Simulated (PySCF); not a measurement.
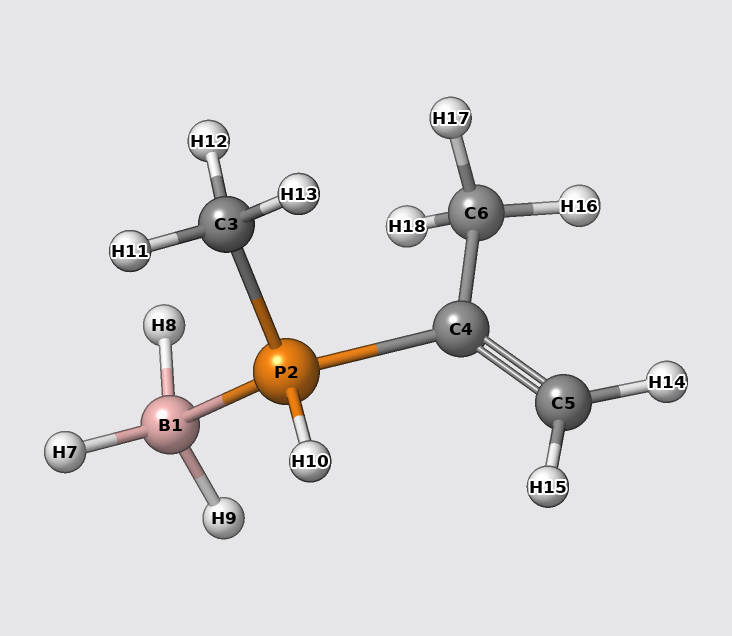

The geometry was computed by an optimisation with GFN2-xTB. No frequency run is at hand to confirm it as a minimum. Method: B3LYP/pcJ-1 indirect spin-spin coupling, non-relativistic, gas phase (PySCF 2.14.0). Isotopes: 11B, 13C, 1H, 31P.

Give the spin–spin coupling constants of these pairs, with the number of bonds between them: B1/H8, B1/P2, P2/C6, P2/H13, P2/C5, P2/H9, P2/H11, P2/H12, B1/H13, P2/H15, P2/H17, P2/H16, P2/H14.

```csv
pair,bonds apart,J (Hz)
"B1, H8",1,106.7
"B1, P2",1,32.6
"P2, C6",2,18.0
"P2, H13",2,−12.5
"P2, C5",2,4.3
"P2, H9",2,−4.0
"P2, H11",2,−1.2
"P2, H12",2,−3.6
"B1, H13",3,2.4
"P2, H15",3,20.2
"P2, H17",3,2.4
"P2, H16",3,27.6
"P2, H14",3,32.5
```

The geometry is semi-empirical. Around B, P such bond lengths and angles can be off by a tenth of an ångström or more and by several degrees, and values that hang on the shape move with them.

Timing: the B3LYP/pcJ-1 indirect spin-spin coupling run behind this (18 atoms in its input) took 1.8 min of wall time on one thread of Arm Neoverse V1, with a peak memory of 1.1 GiB. The host was shared with other jobs.
